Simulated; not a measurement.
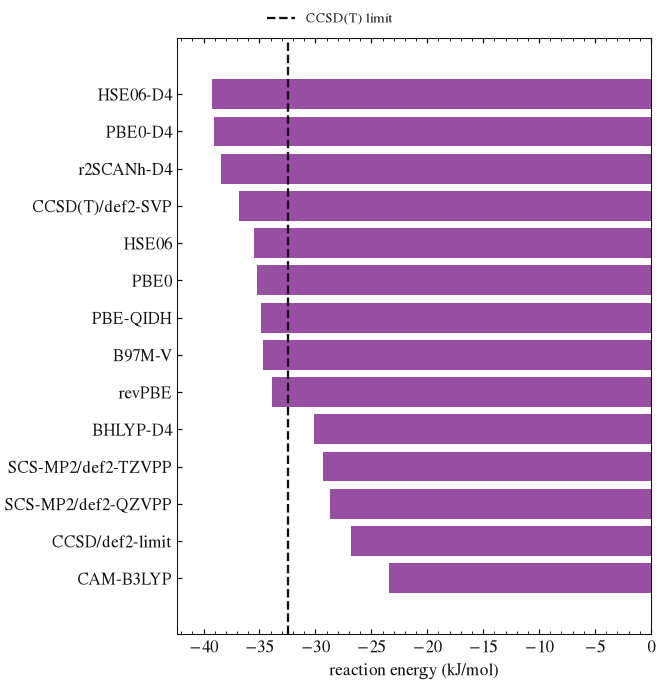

Electronic reaction energy of CH₆BGa (C[BH][GaH2]) + SiNH₅S (N[SiH2]S) → GaSiNH₆S (N[SiH](S)[GaH2]) + CH₅B (BC) (SMILES in brackets) at several levels (functionals in def2-TZVPP unless a basis is named), isolated molecules at PBE0-D4 triple-zeta geometries, minima by their frequencies, no zero-point or thermal terms. The line is frozen-core CCSD(T) at the basis limit (MP2 extrapolated from triple and quadruple zeta, plus CCSD(T) less MP2 in a smaller set). PBE-QIDH holds a correlation term that converges slowly with the basis, so part of the distance to the limit is basis error. No dispersion term is added to HSE06, PBE0, PBE-QIDH, revPBE and CAM-B3LYP. The distance of CCSD(T)/def2-SVP, SCS-MP2/def2-TZVPP and SCS-MP2/def2-QZVPP to the limit includes basis error.

What range do the values span, the line included?

From −39.2 kJ/mol (HSE06-D4) to −23.4 kJ/mol (CAM-B3LYP).

Give the values.

```tsv
level	kJ/mol	less CCSD(T) limit
HSE06-D4	−39.2	−6.8
PBE0-D4	−39.0	−6.5
r2SCANh-D4	−38.5	−6.0
CCSD(T)/def2-SVP	−36.8	−4.3
HSE06	−35.5	−3.0
PBE0	−35.3	−2.8
PBE-QIDH	−34.9	−2.4
B97M-V	−34.6	−2.2
revPBE	−33.9	−1.4
BHLYP-D4	−30.1	2.3
SCS-MP2/def2-TZVPP	−29.3	3.2
SCS-MP2/def2-QZVPP	−28.7	3.8
CCSD/def2-limit	−26.8	5.7
CAM-B3LYP	−23.4	9.1
CCSD(T) limit	−32.5	0.0
```

Note: no scalar relativity up to krypton; outer-core shells are correlated without core-valence functions, which makes the correlated values less sure.
